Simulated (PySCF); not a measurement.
# C4H4F2: core binding energies at several levels of theory, part 2 of 4

PySCF 2.14.0. Atoms count from 0. Earlier steps stand in the parts before.

## 5. Core holes by ΔSCF: PBE0, X2C

Job settings and geometry (Å):

```
{"job": {"kind": "xps", "xc": "PBE0"}, "charge": 0, "multiplicity": 1}
C      1.859401    -0.312986     0.118452
C      0.611069    -0.248021    -0.364809
C     -0.527412     0.240200     0.389288
C     -1.768369     0.301396    -0.098042
F     -2.119960    -0.072303    -1.303912
F     -2.807150     0.742716     0.565390
H      2.685310    -0.686094    -0.490682
H      2.094341     0.004756     1.138712
H      0.415464    -0.576182    -1.391229
H     -0.393681     0.584974     1.416469
```

Method: delta-SCF UKS PBE0, pcX-2 on the ionised atom, pcseg-1 elsewhere, spin-free X2C.

The program printed:

```text
ground state, core basis on atom 0 (C), 135 functions
  cycle   1  E = -354.16603760  |g| = 6.66e-01
  cycle   2  E = -353.99159529  |g| = 1.09e+00
  cycle   3  E = -354.26105840  |g| = 1.05e-01
  cycle   4  E = -354.26317196  |g| = 6.20e-02
  cycle   5  E = -354.26398854  |g| = 1.20e-02
  cycle   6  E = -354.26402199  |g| = 3.34e-03
  cycle   7  E = -354.26402255  |g| = 1.40e-03
  cycle   8  E = -354.26402472  |g| = 2.39e-04
  E(ground) = -354.26387635 Eh
hole in C 1s of atom 0
  cycle   1  E = -343.03796689  |g| = 1.51e+00
  cycle   2  E = -342.37019578  |g| = 1.77e+00
  cycle   3  E = -343.53523683  |g| = 3.91e-01
  cycle   4  E = -343.58957266  |g| = 2.20e-01
  cycle   5  E = -343.61542964  |g| = 6.06e-02
  cycle   6  E = -343.61696097  |g| = 1.49e-02
  cycle   7  E = -343.61708512  |g| = 4.74e-03
  cycle   8  E = -343.61710848  |g| = 3.02e-03
  cycle   9  E = -343.61712124  |g| = 1.49e-03
  cycle  10  E = -343.61712795  |g| = 1.02e-03
  cycle  11  E = -343.61712866  |g| = 2.18e-04
  E(ion) = -343.61701439 Eh   <S^2> = 0.7789   hole on atom = 1.000   binding energy = 289.716 eV
ground state, core basis on atom 1 (C), 135 functions
  cycle   1  E = -354.26519305  |g| = 5.97e-02
  cycle   2  E = -354.26504940  |g| = 3.00e-02
  cycle   3  E = -354.26502407  |g| = 3.15e-02
  cycle   4  E = -354.26527904  |g| = 1.88e-03
  cycle   5  E = -354.26527881  |g| = 3.10e-04
  E(ground) = -354.26502443 Eh
hole in C 1s of atom 1
  cycle   1  E = -343.02161698  |g| = 1.52e+00
  cycle   2  E = -342.51251959  |g| = 1.71e+00
  cycle   3  E = -343.51894298  |g| = 3.76e-01
  cycle   4  E = -343.56210816  |g| = 1.99e-01
  cycle   5  E = -343.58159321  |g| = 4.37e-02
  cycle   6  E = -343.58258784  |g| = 1.46e-02
  cycle   7  E = -343.58274797  |g| = 6.55e-03
  cycle   8  E = -343.58283238  |g| = 4.08e-03
  cycle   9  E = -343.58292535  |g| = 2.95e-03
  cycle  10  E = -343.58296817  |g| = 1.84e-03
  cycle  11  E = -343.58298205  |g| = 6.26e-04
  cycle  12  E = -343.58298326  |g| = 1.83e-04
  E(ion) = -343.58283050 Eh   <S^2> = 0.8053   hole on atom = 1.000   binding energy = 290.677 eV
ground state, core basis on atom 2 (C), 135 functions
  cycle   1  E = -354.26607516  |g| = 5.96e-02
  cycle   2  E = -354.26606828  |g| = 1.84e-02
  cycle   3  E = -354.26608484  |g| = 1.66e-02
  cycle   4  E = -354.26614580  |g| = 2.09e-03
  cycle   5  E = -354.26614716  |g| = 2.88e-04
  E(ground) = -354.26597564 Eh
hole in C 1s of atom 2
  cycle   1  E = -343.02288750  |g| = 1.52e+00
  cycle   2  E = -342.48314743  |g| = 1.74e+00
  cycle   3  E = -343.51063108  |g| = 4.17e-01
  cycle   4  E = -343.56479251  |g| = 2.10e-01
  cycle   5  E = -343.58137419  |g| = 4.60e-02
  cycle   6  E = -343.58222513  |g| = 1.64e-02
  cycle   7  E = -343.58238755  |g| = 5.24e-03
  cycle   8  E = -343.58242193  |g| = 2.64e-03
  cycle   9  E = -343.58244876  |g| = 1.38e-03
  cycle  10  E = -343.58245748  |g| = 1.06e-03
  cycle  11  E = -343.58245947  |g| = 4.34e-04
  E(ion) = -343.58234947 Eh   <S^2> = 0.7773   hole on atom = 1.000   binding energy = 290.716 eV
ground state, core basis on atom 3 (C), 135 functions
  cycle   1  E = -354.27401569  |g| = 6.87e-02
  cycle   2  E = -354.27354523  |g| = 5.88e-02
  cycle   3  E = -354.27414872  |g| = 2.77e-02
  cycle   4  E = -354.27432988  |g| = 5.77e-03
  cycle   5  E = -354.27433722  |g| = 5.18e-04
  cycle   6  E = -354.27433790  |g| = 2.26e-04
  E(ground) = -354.27400380 Eh
hole in C 1s of atom 3
  cycle   1  E = -342.87586658  |g| = 1.52e+00
  cycle   2  E = -341.26656837  |g| = 2.38e+00
  cycle   3  E = -343.33157010  |g| = 4.45e-01
  cycle   4  E = -343.36793991  |g| = 3.60e-01
  cycle   5  E = -343.44397844  |g| = 8.35e-02
  cycle   6  E = -343.44685571  |g| = 2.26e-02
  cycle   7  E = -343.44716533  |g| = 1.01e-02
  cycle   8  E = -343.44724589  |g| = 4.60e-03
  cycle   9  E = -343.44728125  |g| = 2.61e-03
  cycle  10  E = -343.44732070  |g| = 2.19e-03
  cycle  11  E = -343.44732955  |g| = 6.23e-04
  cycle  12  E = -343.44733149  |g| = 2.64e-04
  E(ion) = -343.44701296 Eh   <S^2> = 0.8011   hole on atom = 1.000   binding energy = 294.617 eV
ground state, core basis on atom 4 (F), 135 functions
  cycle   1  E = -354.31431202  |g| = 1.12e-01
  cycle   2  E = -354.31409106  |g| = 5.61e-02
  cycle   3  E = -354.31421916  |g| = 4.85e-02
  cycle   4  E = -354.31455154  |g| = 2.14e-03
  cycle   5  E = -354.31455276  |g| = 8.81e-04
  cycle   6  E = -354.31455300  |g| = 1.66e-04
  E(ground) = -354.31417400 Eh
hole in F 1s of atom 4
  cycle   1  E = -327.93265236  |g| = 2.60e+00
  cycle   2  E = -327.89280058  |g| = 2.08e+00
  cycle   3  E = -328.73407782  |g| = 4.87e-01
  cycle   4  E = -328.76489775  |g| = 3.90e-01
  cycle   5  E = -328.83812965  |g| = 3.89e-02
  cycle   6  E = -328.83855689  |g| = 2.47e-02
  cycle   7  E = -328.83884551  |g| = 4.93e-03
  cycle   8  E = -328.83885611  |g| = 1.36e-03
  cycle   9  E = -328.83885705  |g| = 6.24e-04
  cycle  10  E = -328.83885789  |g| = 2.65e-04
  E(ion) = -328.83836628 Eh   <S^2> = 0.7554   hole on atom = 1.000   binding energy = 693.232 eV
ground state, core basis on atom 5 (F), 135 functions
  cycle   1  E = -354.31371217  |g| = 1.32e-01
  cycle   2  E = -354.31252741  |g| = 1.19e-01
  cycle   3  E = -354.31445863  |g| = 4.07e-02
  cycle   4  E = -354.31471322  |g| = 4.24e-03
  cycle   5  E = -354.31471670  |g| = 9.58e-04
  cycle   6  E = -354.31471685  |g| = 3.02e-04
  E(ground) = -354.31449291 Eh
hole in F 1s of atom 5
  cycle   1  E = -327.93350879  |g| = 2.59e+00
  cycle   2  E = -327.17669785  |g| = 2.34e+00
  cycle   3  E = -328.30744582  |g| = 9.44e-01
  cycle   4  E = -328.74269812  |g| = 4.39e-01
  cycle   5  E = -328.83462983  |g| = 9.74e-02
  cycle   6  E = -328.83709406  |g| = 7.15e-02
  cycle   7  E = -328.83973881  |g| = 8.88e-03
  cycle   8  E = -328.83977163  |g| = 4.79e-03
  cycle   9  E = -328.83978345  |g| = 1.36e-03
  cycle  10  E = -328.83978496  |g| = 7.67e-04
  cycle  11  E = -328.83978531  |g| = 3.14e-04
  E(ion) = -328.83953384 Eh   <S^2> = 0.7554   hole on atom = 1.000   binding energy = 693.209 eV
```

Wall time 29 s (1 thread of Arm Neoverse V2, shared host); peak memory 0.5 GiB.

The holes in one table. −ε is the ground-state orbital energy:

```
     hole  stands for                      environment  ΔSCF (eV)  −ε (eV)   ⟨S²⟩
C1s on C0          C0             terminal =CH2 carbon     289.72    278.5  0.779
C1s on C1          C1                        alkene CH     290.68    279.0  0.805
C1s on C2          C2                        alkene CH     290.72    279.0  0.777
C1s on C3          C3  fully substituted alkene carbon     294.62    283.2  0.801
F1s on F4          F4                 vinylic fluorine     693.23    676.1  0.755
F1s on F5          F5                 vinylic fluorine     693.21    676.1  0.755
```

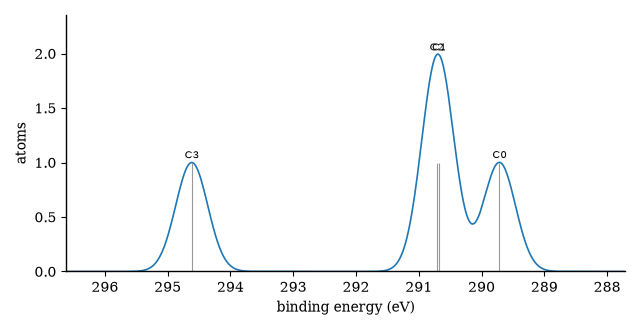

The C1s photoelectron lines, weighted by the number of atoms. Lines are broadened to a width of 0.60 eV (Gaussian).

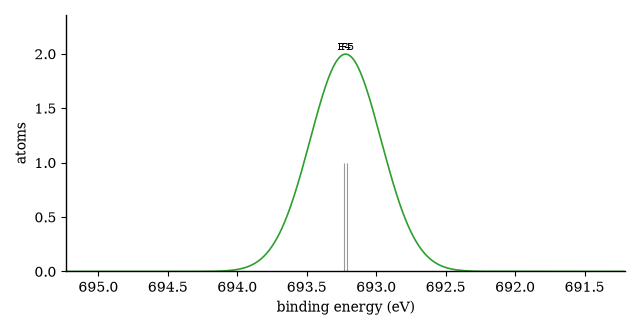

The F1s photoelectron lines, weighted by the number of atoms. Lines are broadened to a width of 0.60 eV (Gaussian).

## 6. X-ray photoelectron lines: PBE, X2C

The job, as its differences from that of step 5:

```diff
@@ -1,2 +1,2 @@
-{"job": {"kind": "xps", "xc": "PBE0"}, "charge": 0, "multiplicity": 1}
+{"job": {"kind": "xps", "xc": "PBE"}, "charge": 0, "multiplicity": 1}
 C      1.859401    -0.312986     0.118452
```

Level: delta-SCF UKS PBE, pcX-2 on the ionised atom, pcseg-1 elsewhere, spin-free X2C.

The program printed:

```text
ground state, core basis on atom 0 (C), 135 functions
  cycle   1  E = -354.14088964  |g| = 7.20e-01
  cycle   2  E = -353.62384676  |g| = 1.54e+00
  cycle   3  E = -354.23829438  |g| = 2.85e-01
  cycle   4  E = -354.25920451  |g| = 1.12e-01
  cycle   5  E = -354.26152270  |g| = 6.01e-02
  cycle   6  E = -354.26236458  |g| = 1.40e-02
  cycle   7  E = -354.26240735  |g| = 4.90e-03
  cycle   8  E = -354.26241278  |g| = 5.26e-04
  cycle   9  E = -354.26241214  |g| = 3.39e-04
  E(ground) = -354.26221406 Eh
hole in C 1s of atom 0
  cycle   1  E = -343.05359072  |g| = 1.52e+00
  cycle   2  E = -341.67637603  |g| = 2.16e+00
  cycle   3  E = -343.46116628  |g| = 5.52e-01
  cycle   4  E = -343.49709842  |g| = 4.76e-01
  cycle   5  E = -343.62586801  |g| = 1.11e-01
  cycle   6  E = -343.63088877  |g| = 5.71e-02
  cycle   7  E = -343.63235034  |g| = 1.60e-02
  cycle   8  E = -343.63244266  |g| = 5.71e-03
  cycle   9  E = -343.63245765  |g| = 1.08e-03
  cycle  10  E = -343.63245741  |g| = 7.13e-04
  cycle  11  E = -343.63245747  |g| = 2.60e-04
  E(ion) = -343.63229338 Eh   <S^2> = 0.7694   hole on atom = 1.000   binding energy = 289.255 eV
ground state, core basis on atom 1 (C), 135 functions
  cycle   1  E = -354.26323024  |g| = 7.43e-02
  cycle   2  E = -354.26255801  |g| = 5.46e-02
  cycle   3  E = -354.26206298  |g| = 6.82e-02
  cycle   4  E = -354.26332313  |g| = 1.09e-02
  cycle   5  E = -354.26335931  |g| = 2.31e-03
  cycle   6  E = -354.26336078  |g| = 4.06e-04
  E(ground) = -354.26301751 Eh
hole in C 1s of atom 1
  cycle   1  E = -343.03654432  |g| = 1.53e+00
  cycle   2  E = -341.91997553  |g| = 2.12e+00
  cycle   3  E = -343.47571104  |g| = 5.20e-01
  cycle   4  E = -343.52409149  |g| = 3.90e-01
  cycle   5  E = -343.58951798  |g| = 1.24e-01
  cycle   6  E = -343.59529907  |g| = 6.99e-02
  cycle   7  E = -343.59829257  |g| = 1.99e-02
  cycle   8  E = -343.59850812  |g| = 4.55e-03
  cycle   9  E = -343.59851851  |g| = 2.95e-03
  cycle  10  E = -343.59852235  |g| = 8.34e-04
  cycle  11  E = -343.59852551  |g| = 4.62e-04
  E(ion) = -343.59830997 Eh   <S^2> = 0.7742   hole on atom = 1.000   binding energy = 290.201 eV
ground state, core basis on atom 2 (C), 135 functions
  cycle   1  E = -354.26375730  |g| = 7.34e-02
  cycle   2  E = -354.26365845  |g| = 2.72e-02
  cycle   3  E = -354.26349826  |g| = 3.75e-02
  cycle   4  E = -354.26379737  |g| = 1.04e-02
  cycle   5  E = -354.26382579  |g| = 1.82e-03
  cycle   6  E = -354.26382747  |g| = 4.28e-04
  E(ground) = -354.26358830 Eh
hole in C 1s of atom 2
  cycle   1  E = -343.03740118  |g| = 1.53e+00
  cycle   2  E = -341.76746436  |g| = 2.22e+00
  cycle   3  E = -343.42621538  |g| = 6.37e-01
  cycle   4  E = -343.52174375  |g| = 4.21e-01
  cycle   5  E = -343.58887087  |g| = 1.35e-01
  cycle   6  E = -343.59578713  |g| = 6.39e-02
  cycle   7  E = -343.59823388  |g| = 1.49e-02
  cycle   8  E = -343.59836225  |g| = 4.08e-03
  cycle   9  E = -343.59836812  |g| = 2.58e-03
  cycle  10  E = -343.59837095  |g| = 4.83e-04
  E(ion) = -343.59820823 Eh   <S^2> = 0.7660   hole on atom = 1.000   binding energy = 290.220 eV
ground state, core basis on atom 3 (C), 135 functions
  cycle   1  E = -354.27093919  |g| = 8.44e-02
  cycle   2  E = -354.26878807  |g| = 1.02e-01
  cycle   3  E = -354.27035758  |g| = 5.97e-02
  cycle   4  E = -354.27118700  |g| = 2.81e-02
  cycle   5  E = -354.27137965  |g| = 3.02e-03
  cycle   6  E = -354.27138144  |g| = 1.02e-03
  cycle   7  E = -354.27138187  |g| = 2.18e-04
  E(ground) = -354.27094792 Eh
hole in C 1s of atom 3
  cycle   1  E = -342.89673501  |g| = 1.53e+00
  cycle   2  E = -336.11209585  |g| = 3.45e+00
  cycle   3  E = -342.07445023  |g| = 1.48e+00
  cycle   4  E = -343.34399218  |g| = 5.39e-01
  cycle   5  E = -343.44229807  |g| = 2.36e-01
  cycle   6  E = -343.45904307  |g| = 1.17e-01
  cycle   7  E = -343.46458822  |g| = 4.57e-02
  cycle   8  E = -343.46539395  |g| = 1.69e-02
  cycle   9  E = -343.46557225  |g| = 5.16e-03
  cycle  10  E = -343.46558263  |g| = 2.28e-03
  cycle  11  E = -343.46558555  |g| = 9.91e-04
  cycle  12  E = -343.46558588  |g| = 6.42e-04
  cycle  13  E = -343.46558572  |g| = 1.42e-04
  E(ion) = -343.46516504 Eh   <S^2> = 0.7770   hole on atom = 1.000   binding energy = 294.040 eV
ground state, core basis on atom 4 (F), 135 functions
  cycle   1  E = -354.31155412  |g| = 1.41e-01
  cycle   2  E = -354.31053072  |g| = 9.57e-02
  cycle   3  E = -354.31060032  |g| = 9.36e-02
  cycle   4  E = -354.31186852  |g| = 1.04e-02
  cycle   5  E = -354.31189525  |g| = 2.53e-03
  cycle   6  E = -354.31189788  |g| = 1.31e-03
  cycle   7  E = -354.31189822  |g| = 2.12e-04
  E(ground) = -354.31140842 Eh
hole in F 1s of atom 4
  cycle   1  E = -327.93801593  |g| = 2.61e+00
  cycle   2  E = -325.65133148  |g| = 2.91e+00
  cycle   3  E = -327.16199850  |g| = 1.59e+00
  cycle   4  E = -328.58235596  |g| = 6.87e-01
  cycle   5  E = -328.75766006  |g| = 3.91e-01
  cycle   6  E = -328.81930541  |g| = 2.33e-01
  cycle   7  E = -328.84617092  |g| = 5.53e-02
  cycle   8  E = -328.84756011  |g| = 2.29e-02
  cycle   9  E = -328.84777667  |g| = 4.16e-03
  cycle  10  E = -328.84778095  |g| = 2.39e-03
  cycle  11  E = -328.84778419  |g| = 5.11e-04
  cycle  12  E = -328.84778463  |g| = 1.21e-04
  E(ion) = -328.84714267 Eh   <S^2> = 0.7543   hole on atom = 1.000   binding energy = 692.918 eV
ground state, core basis on atom 5 (F), 135 functions
  cycle   1  E = -354.31108389  |g| = 1.54e-01
  cycle   2  E = -354.30800383  |g| = 1.60e-01
  cycle   3  E = -354.31093012  |g| = 8.27e-02
  cycle   4  E = -354.31196053  |g| = 1.81e-02
  cycle   5  E = -354.31204563  |g| = 3.80e-03
  cycle   6  E = -354.31205064  |g| = 1.18e-03
  cycle   7  E = -354.31204963  |g| = 1.73e-04
  E(ground) = -354.31175851 Eh
hole in F 1s of atom 5
  cycle   1  E = -327.93854158  |g| = 2.61e+00
  cycle   2  E = -325.54546414  |g| = 2.93e+00
  cycle   3  E = -327.12985048  |g| = 1.61e+00
  cycle   4  E = -328.61326045  |g| = 6.48e-01
  cycle   5  E = -328.73916940  |g| = 4.31e-01
  cycle   6  E = -328.82221495  |g| = 2.25e-01
  cycle   7  E = -328.84746324  |g| = 4.90e-02
  cycle   8  E = -328.84855953  |g| = 2.25e-02
  cycle   9  E = -328.84879445  |g| = 5.02e-03
  cycle  10  E = -328.84880715  |g| = 2.77e-03
  cycle  11  E = -328.84880971  |g| = 4.96e-04
  E(ion) = -328.84847516 Eh   <S^2> = 0.7543   hole on atom = 1.000   binding energy = 692.891 eV
```

Run time: 15 s. Hardware: 1 thread of Arm Neoverse V2, shared host; peak memory 0.5 GiB.

Binding energies by hole, beside the orbital energy of the ground state; the difference holds orbital relaxation and, for a density functional, its self-interaction error:

```
     hole  stands for                      environment  ΔSCF (eV)  −ε (eV)   ⟨S²⟩
C1s on C0          C0             terminal =CH2 carbon     289.25    269.1  0.769
C1s on C1          C1                        alkene CH     290.20    269.6  0.774
C1s on C2          C2                        alkene CH     290.22    269.6  0.766
C1s on C3          C3  fully substituted alkene carbon     294.04    273.7  0.777
F1s on F4          F4                 vinylic fluorine     692.92    662.0  0.754
F1s on F5          F5                 vinylic fluorine     692.89    662.0  0.754
```

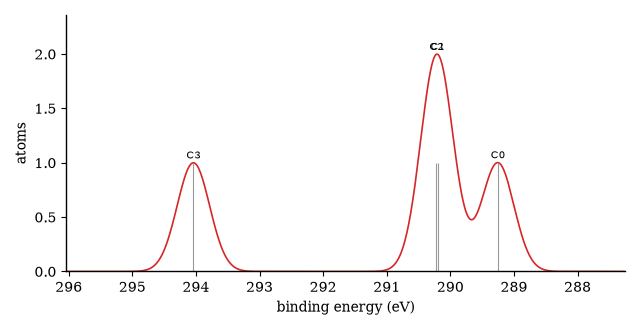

The C1s photoelectron lines, weighted by the number of atoms. Lines are broadened to a width of 0.60 eV (Gaussian).

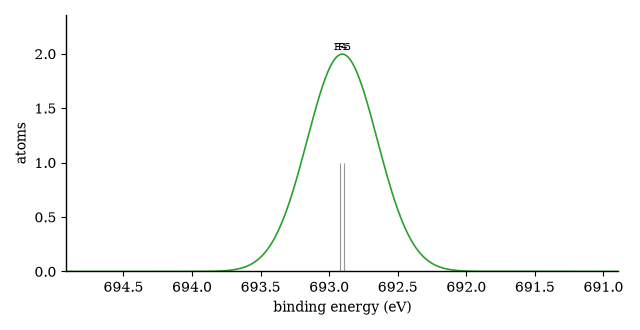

The F1s photoelectron lines, weighted by the number of atoms. Lines are broadened to a width of 0.60 eV (Gaussian).

[end of part 2 of 4]
